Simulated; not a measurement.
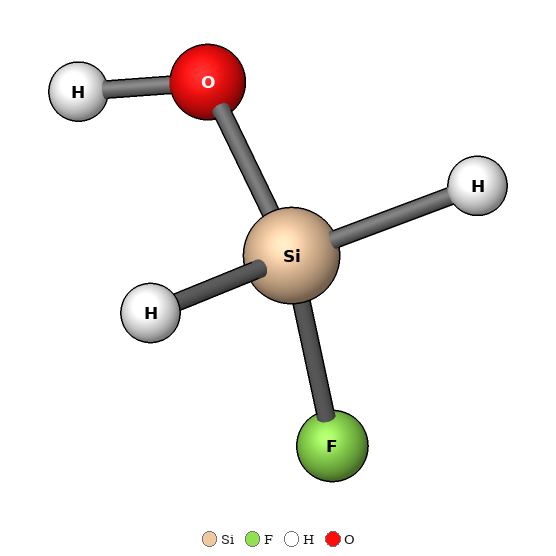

Sticks follow a distance rule. Harmonic vibrations computed with RKS PBE0-D4/def2-TZVP at a stationary point of the same level.

How many imaginary frequencies does it have?

A minimum: no imaginary frequency, and the lowest mode lies at 244 cm⁻¹.

List the wavenumbers.

12 modes: 244, 335, 646, 759, 833, 874, 916, 968, 987, 2243, 2288, 3928 cm⁻¹.

Time and hardware: the PBE0-D4/def2-TZVP vibrational analysis behind this (6 atoms in its input) took 19 s of wall time on 3 threads of Intel Xeon at 2.3 GHz. The host was shared with other jobs. The program was a development build.
